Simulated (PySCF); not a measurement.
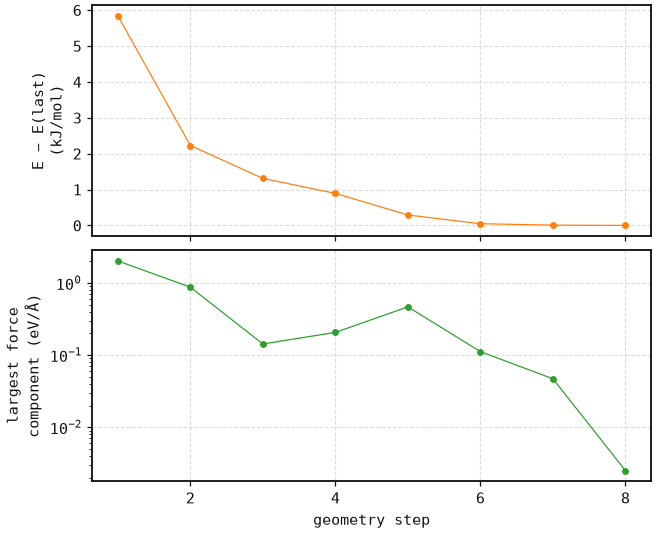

History of a geometry optimisation. The start has point group Cs, which is kept. A held symmetry can leave a saddle point.

The run: RhOF molecule, by RKS-based PBE0, Rh def2-TZVP with ECP28, O def2-TZVP, F def2-TZVP; non-relativistic Hamiltonian with scalar-relativistic core potentials; density fitting in PySCF.

Question: How did the optimisation end?

Answer: The optimisation met its thresholds at geometry 8, counting the start as the first. The energy fell by about 5.8 kJ/mol from the first step to the last. The largest force component goes from about 2 eV/Å at the start to 2.5 × 10⁻³ eV/Å at the end.

Question: By which step was nine tenths of the energy gained?

Answer: By step 5 of 8.

Timing: the PySCF run behind this (3 atoms in its input) took 54 s of wall time on 4 threads (processor not recorded).
